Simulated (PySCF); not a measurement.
## C7H10F2: single-point calculation

- system: C7H10F2
- method: PBE0/def2-SVP single-point energy, IEF-PCM chloroform (PySCF 2.14.0)

The geometry comes from this level: GFN2-xTB.

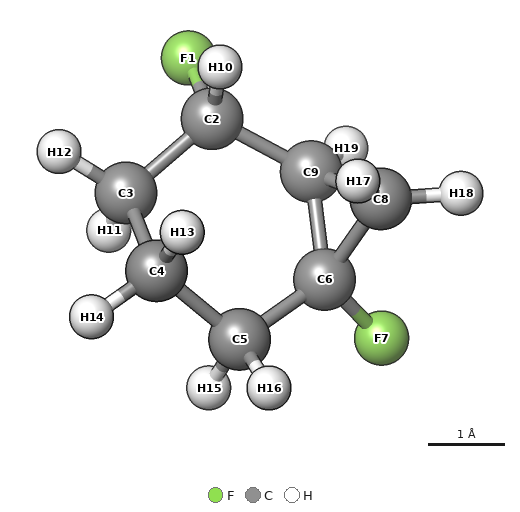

*The structure as given in the input (ball-and-stick view, seen at a tilt; atoms are numbered from 1 in the order of the input).*

Bond lengths as drawn: C–C 1.49 to 1.53 Å, C–F 1.38 Å and C–H 1.08 to 1.10 Å.

**The input**
```
{"job": {"xc": "PBE0", "basis": "def2-SVP", "solvent": "chloroform", "kind": "sp"}, "charge": 0, "multiplicity": 1}
F      2.541618    -0.710942     0.866232
C      1.456658    -0.457594     0.047528
C      0.412446    -1.551716     0.253900
C     -0.877005    -1.188954    -0.475245
C     -1.543313     0.019283     0.180341
C     -0.565231     1.148843     0.392432
F     -1.025074     2.037958     1.337016
C      0.253412     1.745403    -0.706234
C      0.914483     0.921524     0.370685
H      1.852857    -0.486960    -0.977902
H      0.220687    -1.648836     1.324257
H      0.809117    -2.500943    -0.108305
H     -0.655179    -0.976631    -1.523198
H     -1.566768    -2.033041    -0.447049
H     -1.930550    -0.264892     1.162394
H     -2.386015     0.367186    -0.422271
H      0.162055     1.324000    -1.695404
H      0.408910     2.812810    -0.690878
H      1.507090     1.452752     1.104238
```

The first line tells a small driver script what to run in PySCF; the rest is the geometry in Å.

Hardware: 1 CPU thread, shared host.

Run as:
```bash
OMP_NUM_THREADS=1 python <driver script> task.json out
```

**The program's output**
```
coarse grid: 15976 points
cycle   1  E = -471.4166748332  dE =  1.275e+00  |g| = 6.699e-01  |ddm| = 4.607e+00
cycle   2  E = -471.3758379351  dE =  4.084e-02  |g| = 8.579e-01  |ddm| = 1.919e+00
cycle   3  E = -471.4982728432  dE = -1.224e-01  |g| = 7.730e-02  |ddm| = 1.151e+00
cycle   4  E = -471.4993424955  dE = -1.070e-03  |g| = 3.448e-02  |ddm| = 1.293e-01
cycle   5  E = -471.4996265610  dE = -2.841e-04  |g| = 4.063e-03  |ddm| = 4.955e-02
cycle   6  E = -471.4996296577  dE = -3.097e-06  |g| = 1.803e-03  |ddm| = 6.581e-03
final grid: 155384 points
cycle   7  E = -471.5693433071  dE = -5.892e-05  |g| = 1.032e-02  |ddm| = 5.752e-02
cycle   8  E = -471.5693244808  dE =  1.883e-05  |g| = 1.439e-02  |ddm| = 2.864e-02
cycle   9  E = -471.5693677934  dE = -4.331e-05  |g| = 1.084e-03  |ddm| = 1.796e-02
cycle  10  E = -471.5693680101  dE = -2.168e-07  |g| = 2.769e-04  |ddm| = 1.798e-03
cycle  11  E = -471.5693680251  dE = -1.492e-08  |g| = 5.666e-05  |ddm| = 3.772e-04
cycle  12  E = -471.5693680258  dE = -7.135e-10  |g| = 1.591e-05  |ddm| = 9.430e-05
```

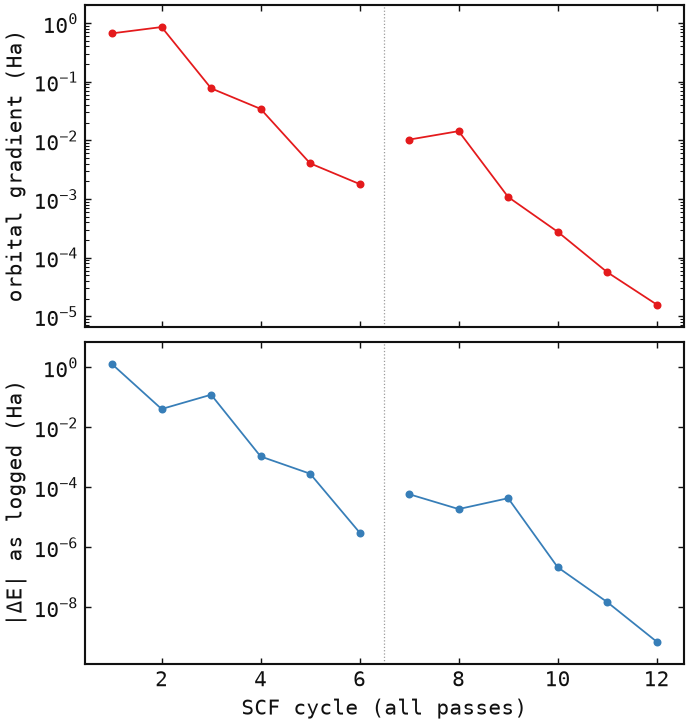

*Convergence of the self-consistent field: orbital gradient and size of the energy change against the SCF cycle. The dotted line marks the change from a coarse to the final integration grid.*

The first 6 cycles use a coarse grid, the final grid takes over at cycle 7, and the field converges after 12 cycles in all.

```
converged SCF energy = -471.5693680258
```

**Summary**

- outcome: converged
- total energy: −471.569368 hartree
- HOMO: −7.66 eV
- LUMO: 1.80 eV
- dipole moment: 2.83 D
- wall time: 12 s
- peak memory: 0.82 GiB

Hardware: one thread of Intel Xeon Platinum 8581C. The machine was shared with other jobs.
